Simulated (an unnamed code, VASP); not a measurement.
# Ni (Ni slab): VASP beside the unnamed code

Aim: how closely do two programs agree when they are given the same cell, functional and k mesh?

Main program and level: unnamed code; plane waves, with VASP 6.6.1 beside it; single point at PBE with D3(BJ).

## Step 1: Starting point

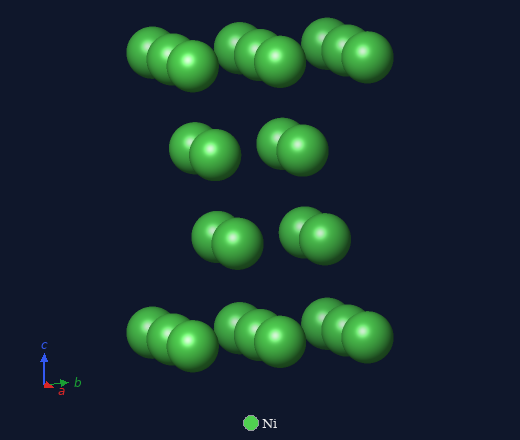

The cell as given, from the side, with the c axis up (nickel green). 2×2×1 cells are drawn. Some periodic images of atoms are drawn too.

The cell holds 4 atoms: 4 Ni. Cell: a = 2.463 Å, b = 2.463 Å, c = 26.152 Å, α = 90.0°, β = 90.0°, γ = 120.0°. It derives from Ni. Vacuum lies along c.

## Step 2: VASP: single point, PBE with D3(BJ)

A single point gives forces, pressure and levels at one fixed geometry, so differences don't come from the geometry; what else differs is listed under the comparison.

Lines of VASP's logs that name or quote its potential files are left out.

INCAR reads:

```
SYSTEM = Ni
PREC = Normal
ENCUT = 400
EDIFF = 1E-06
NELM = 120
ISMEAR = 1
SIGMA = 0.1
LREAL = Auto
ALGO = Fast
GGA = PE
IVDW = 12
NBANDS = 31
ISPIN = 2
MAGMOM = 1 1 1 1
LASPH = .TRUE.
LMAXMIX = 4
LORBIT = 11
LWAVE = .FALSE.
LCHARG = .FALSE.
KPAR = 4
IDIPOL = 3
LDIPOL = .TRUE.
DIPOL = 0.5 0.5 0.422
LVHAR = .TRUE.
LVACPOTAV = .TRUE.
NEDOS = 1500
```

POSCAR reads:

```
Ni
1.0
    2.4631758480      0.0000000000      0.0000000000
   -1.2315879240      2.1331728580      0.0000000000
    0.0000000000      0.0000000000     26.1521233030
Ni
4
Selective dynamics
Direct
    0.0000000000      0.0000000000      0.3059025040  F F F
    0.3333333330      0.6666666670      0.3843170840  F F F
    0.6666666670      0.3333333330      0.4606313366  T T T
    0.0000000000      0.0000000000      0.5370322371  T T T
```

KPOINTS reads:

```
Automatic mesh
0
Gamma
15 15 1
0 0 0
```

Potentials, in the order of the species: Ni (PBE family, release 64).

Run with:

```bash
> mpirun -np 4 vasp_std
```

Numbers of over 12 decimals in the logs are rounded to 6 here.

Output:

```text
[banner, memory and clock lines left out]
running    4 mpi-ranks, on    1 nodes
 distrk:  each k-point on    1 cores,    4 groups
 distr:  one band on    1 cores,    1 groups

 POSCAR found type information on POSCAR Ni
 POSCAR found :  1 types and       4 ions
|                                                                             |
|               ----> ADVICE to this user running VASP <----                  |
|                                                                             |
|     You have a (more or less) 'small supercell' and for smaller cells       |
|     it is recommended to use the reciprocal-space projection scheme!        |
|     The real-space optimization is not efficient for small cells and it     |
|     is also less accurate ...                                               |
|     Therefore, set LREAL=.FALSE. in the INCAR file.                         |
|                                                                             |

 LDA part: xc-table for (Slater+PW92), standard interpolation
 POSCAR, INCAR and KPOINTS ok, starting setup
 FFT: planning ... GRIDC
 FFT: planning ... GRID_SOFT
 FFT: planning ... GRID
 WAVECAR not read
 entering main loop
       N       E                     dE             d eps       ncg     rms          rms(c)
DAV:   1     0.246423403760E+03    0.24642E+03   -0.15401E+04  3348   0.112E+03
DAV:   2    -0.903954067805E+01   -0.25546E+03   -0.24250E+03  3446   0.273E+02
DAV:   3    -0.242154944928E+02   -0.15176E+02   -0.14823E+02  3859   0.943E+01
DAV:   4    -0.244136564072E+02   -0.19816E+00   -0.19806E+00  3959   0.121E+01
DAV:   5    -0.244184701584E+02   -0.48138E-02   -0.48136E-02  5126   0.119E+00    0.196E+01
RMM:   6    -0.255218886497E+02   -0.11034E+01   -0.34806E+01  3800   0.596E+01    0.271E+01
RMM:   7    -0.271801500126E+02   -0.16583E+01   -0.96456E+00  3820   0.270E+01    0.328E+01
RMM:   8    -0.367149007535E+02   -0.95348E+01   -0.41941E+00  4029   0.189E+01    0.457E+01
RMM:   9    -0.224474784326E+02    0.14267E+02   -0.21126E+00  3912   0.136E+01    0.234E+01
RMM:  10    -0.219558446279E+02    0.49163E+00   -0.23613E+00  3959   0.140E+01    0.202E+01
RMM:  11    -0.218942828383E+02    0.61562E-01   -0.14880E+00  4002   0.111E+01    0.235E+01
RMM:  12    -0.201700982882E+02    0.17242E+01   -0.68233E-01  3884   0.680E+00    0.137E+01
RMM:  13    -0.196127274957E+02    0.55737E+00   -0.34485E-01  4006   0.365E+00    0.881E+00
RMM:  14    -0.192688825936E+02    0.34384E+00   -0.10945E-01  3947   0.272E+00    0.468E+00
[...]
RMM:  45    -0.206077133616E+02   -0.51743E-04   -0.28086E-07  2754   0.275E-03    0.596E-03
RMM:  46    -0.206077445041E+02   -0.31143E-04   -0.19962E-07  2737   0.267E-03    0.150E-03
RMM:  47    -0.206077596360E+02   -0.15132E-04   -0.12377E-07  2680   0.225E-03    0.251E-03
RMM:  48    -0.206077651137E+02   -0.54777E-05   -0.80109E-08  2533   0.168E-03    0.306E-03
RMM:  49    -0.206077684772E+02   -0.33635E-05   -0.26876E-08  2233   0.136E-03    0.115E-03
RMM:  50    -0.206077724272E+02   -0.39500E-05   -0.36083E-08  2443   0.152E-03    0.389E-04
RMM:  51    -0.206077748374E+02   -0.24102E-05   -0.22348E-08  2267   0.135E-03    0.616E-04
RMM:  52    -0.206077757994E+02   -0.96205E-06   -0.13088E-08  1980   0.123E-03
|                                                                             |
|           W    W    AA    RRRRR   N    N  II  N    N   GGGG   !!!           |
|           W    W   A  A   R    R  NN   N  II  NN   N  G    G  !!!           |
|           W    W  A    A  R    R  N N  N  II  N N  N  G       !!!           |
|           W WW W  AAAAAA  RRRRR   N  N N  II  N  N N  G  GGG   !            |
|           WW  WW  A    A  R   R   N   NN  II  N   NN  G    G                |
|           W    W  A    A  R    R  N    N  II  N    N   GGGG   !!!           |
|                                                                             |
|     Did not find any points to average over, which means that no vacuum     |
|     field-free region was found. Please increase the size of  your cell     |
|     in the dimension of the dipole correction to obtain accurate            |
|     workfunction values.                                                    |
|                                                                             |

   1 F= -.22003187E+02 E0= -.22002412E+02  d E =-.232475E-02  mag=     2.7548
```

OUTCAR, selected parts (step 2):

```text
ion  position               nearest neighbor table
   1  0.000  0.000  0.306-   2 2.50   2 2.50   2 2.50
   2  0.333  0.667  0.384-   3 2.45   3 2.45   3 2.45   1 2.50   1 2.50   1 2.50
   3  0.667  0.333  0.461-   2 2.45   2 2.45   2 2.45   4 2.45   4 2.45   4 2.45
   4  0.000  0.000  0.537-   3 2.45   3 2.45   3 2.45

  LATTYP: Found a hexagonal cell.
 ALAT       =     2.4631758480
 C/A-ratio  =    10.6172376301

 Subroutine GETGRP returns: Found  6 space group operations
 (whereof  6 operations were pure point group operations)

The static configuration has the point symmetry C_3v.

 Found     27 irreducible k-points:

   k-points           NKPTS =     27   k-points in BZ     NKDIM =     27   number of bands    NBANDS=     31

   dimension x,y,z NGX =    12 NGY =   12 NGZ =  128
   dimension x,y,z NGXF=    24 NGYF=   24 NGZF=  256

   ENCUT  =  400.0 eV  29.40 Ry    5.42 a.u.   4.02  4.02 42.65*2*pi/ulx,y,z

   NELECT =      40.0000    total number of electrons

 k-points in reciprocal lattice and weights: Automatic mesh
   0.00000000  0.00000000  0.00000000       0.004
   0.06666667 -0.00000000  0.00000000       0.027
   0.13333333 -0.00000000  0.00000000       0.027
   0.20000000 -0.00000000  0.00000000       0.027
   0.26666667 -0.00000000  0.00000000       0.027
   0.33333333 -0.00000000  0.00000000       0.027
   0.40000000 -0.00000000  0.00000000       0.027
   0.46666667  0.00000000  0.00000000       0.027
   0.06666667  0.06666667  0.00000000       0.027
[...]
0.33333333  0.26666667  0.00000000       0.053
   0.33333333  0.33333333  0.00000000       0.009

 dipolmoment           0.000000      0.000000     -0.000512 electrons x Angstroem

 average (electrostatic) potential at core
       1 -91.6227       2 -91.9441       3 -91.9695       4 -91.6544

 E-fermi :  -0.4668

 spin component 1
 k-point     1 :       0.0000    0.0000    0.0000
  band No.  band energies     occupation
    ...
     20      -1.2393      1.00000
     21      -1.2393      1.00000
     22      -1.1646      1.00000
     23      -1.1034      1.00000
     24      -1.1034      1.00000
     25      -0.2450     -0.00372
     26       4.2989      0.00000
     27       4.3710      0.00000
     28       5.0279      0.00000
     29       5.5546      0.00000
    ...

 k-point     2 :       0.0667   -0.0000    0.0000
  band No.  band energies     occupation
    ...
     20      -1.5208      1.00000
     21      -1.4527      1.00000
     22      -1.2429      1.00000
     23      -1.1023      1.00000
     24      -0.6249      1.02393
     25       0.3014     -0.00000
     26       4.4332      0.00000
     27       4.5204      0.00000
     28       5.1764      0.00000
     29       5.6863      0.00000
    ...

 k-point     3 :       0.1333   -0.0000    0.0000
  band No.  band energies     occupation
    ...
     19      -1.8010      1.00000
     20      -1.6160      1.00000
     21      -1.2619      1.00000
     22      -1.2521      1.00000
     23      -1.0997      1.00000
     24       0.0431     -0.00000
     25       1.2695     -0.00000
     26       4.8324      0.00000
     27       4.9683      0.00000
     28       5.6216      0.00000
    ...

 k-point     4 :       0.2000   -0.0000    0.0000
  band No.  band energies     occupation
    ...
     19      -1.7974      1.00000
     20      -1.6005      1.00000
     21      -1.2658      1.00000
     22      -1.0962      1.00000
     23      -0.9220      1.00000
     24       0.8034     -0.00000
     25       2.4112      0.00000
     26       5.4870      0.00000
     27       5.7134      0.00000
     28       6.3625      0.00000
    ...

 k-point     5 :       0.2667   -0.0000    0.0000
  band No.  band energies     occupation
    ...
     19      -1.6402      1.00000
     20      -1.5145      1.00000
     21      -1.2765      1.00000
     22      -1.0926      1.00000
     23      -0.4812      0.62025
     24       1.6714      0.00000
     25       3.6982      0.00000
     26       6.3798      0.00000
     27       6.7509      0.00000
     28       7.3940      0.00000
    ...

 k-point     6 :       0.3333   -0.0000    0.0000
  band No.  band energies     occupation
    ...
     18      -1.3694      1.00000
     19      -1.3678      1.00000
     20      -1.3138      1.00000
     21      -1.2321      1.00000
     22      -1.0840      1.00000
     23       0.1540     -0.00000
     24       2.6488      0.00000
     25       5.1107      0.00000
     26       7.3717      0.00000
     27       8.0434      0.00000
    ...

 Edisp (eV)   -1.39541

  Total      -1.48275    -1.48275    -0.58783     0.00000    -0.00000     0.00000
  in kB     -17.28827   -17.28827    -6.85384     0.00000    -0.00000     0.00000
  external pressure =      -13.81 kB  Pullay stress =        0.00 kB

  energy-cutoff  :      400.00
  volume of cell :      137.41
      direct lattice vectors                 reciprocal lattice vectors
     2.463175848  0.000000000  0.000000000     0.405979947  0.234392632  0.000000000
    -1.231587924  2.133172858  0.000000000     0.000000000  0.468785263  0.000000000
     0.000000000  0.000000000 26.152123303     0.000000000  0.000000000  0.038237813

 POSITION                                       TOTAL-FORCE (eV/Angst)
 -----------------------------------------------------------------------------------
      0.00000      0.00000      8.00000         0.000000     -0.000000      0.265626
     -0.00000      1.42212     10.05071        -0.000000      0.000000     -0.240493
      1.23159      0.71106     12.04649         0.000000      0.000000     -0.047497
      0.00000      0.00000     14.04453        -0.000000      0.000000      0.022364
 -----------------------------------------------------------------------------------
    total drift:                                0.000003      0.000005      0.043291

  FREE ENERGIE OF THE ION-ELECTRON SYSTEM (eV)
  ---------------------------------------------------
  free  energy   TOTEN  =       -22.0031869115 eV

  energy  without entropy=      -22.0008621624  energy(sigma->0) =      -22.00241200

 vacuum level on the upper side and lower side of the slab         4.625         4.643

 total charge
# of ion       s       p       d       tot
------------------------------------------
    1        0.498   0.394   8.302   9.194
    2        0.506   0.517   8.318   9.341
    3        0.511   0.529   8.324   9.363
    4        0.503   0.405   8.309   9.217
--------------------------------------------------
tot          2.017   1.845  33.253  37.115

 magnetization (x)
# of ion       s       p       d       tot
------------------------------------------
    1       -0.004  -0.024   0.729   0.701
    2       -0.007  -0.028   0.737   0.703
    3       -0.007  -0.028   0.736   0.701
    4       -0.005  -0.024   0.727   0.698
--------------------------------------------------
tot         -0.022  -0.104   2.929   2.803

[... 6 further parts left out ...]
```

(Part 1 of 2 ends here.)

[Lines on the potential files, build, host, timing and source positions are cut from VASP's logs without a mark.]

[Logs are printed without paths, hosts, clocks, repeated set-up lines and the standing remarks that a program may print on its own settings, such as how far it seeks lower states.]

[Hosts, paths, dates, database ids (printed as entryN), source tags and the programs' standing remarks are cut or masked in the printed files.]
